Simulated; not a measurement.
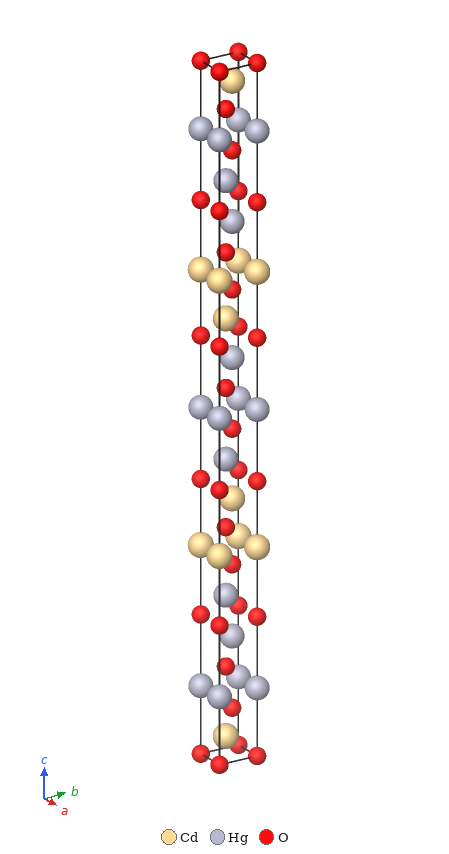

Crystal structure, spheres-only style, seen slightly off an axis. Lines trace the edges of the conventional unit cell.

Cd2Hg3O5, space group R-3m (No. 166), a = 3.429 Å, b = 3.429 Å, c = 42.310 Å, α = 90.00°, β = 90.00°, γ = 120.00°. Starting structure: a structure type filled with these elements by a generator (whether the compound takes this form wasn't checked). Earlier steps of the study, as a rule a relaxation of our own, may have changed the cell and positions, so they can lie some per cent off the listed ones. The program was used for an electronic-structure calculation on it.

This one geometry was computed with an electronic-structure code (DFT, plane waves, PAW) at three levels of theory: r2SCAN, PBEsol and PBE.

> Which level gives the highest pressure at this volume, and what does that say about its equilibrium volume?

Highest: PBE (0.0 GPa), which points to the largest equilibrium volume. Lowest, with the smallest volume: PBEsol (-6.4 GPa). Levels within 0.5 GPa of each other can't be told apart.

> How does the band gap change with the level of theory?

All levels give a metal, though semilocal functionals underestimate gaps and can close a small one.

> Collect the results in a table.

| level | cutoff (eV) | k-mesh of the run's cell | gap (eV) | pressure (GPa) |
| --- | --- | --- | --- | --- |
| r2SCAN | 500 | 12×12×12 | metal | -5.0 |
| PBEsol | 420 | 12×12×12 | metal | -6.4 |
| PBE | 420 | 12×12×12 | metal | 0.0 |

Gaps are taken on the k-mesh, the band path or extra points of each run.

Wall-clock times with 10 atoms in the input: PBEsol single point, 2.6 min; PBE single point, 3.1 min; r2SCAN single point, 3.6 min. They ran on 4 threads of Intel Xeon at 2.7 GHz. Launch command: `dft run input.yaml --threads 4 --pin off --max-ram 8192MiB --backend cpu --events-out ev --progress --plain --runs-dir out`. The times give a sense of scale, and aren't a controlled comparison. The hosts were shared with other jobs. The program was a development build.
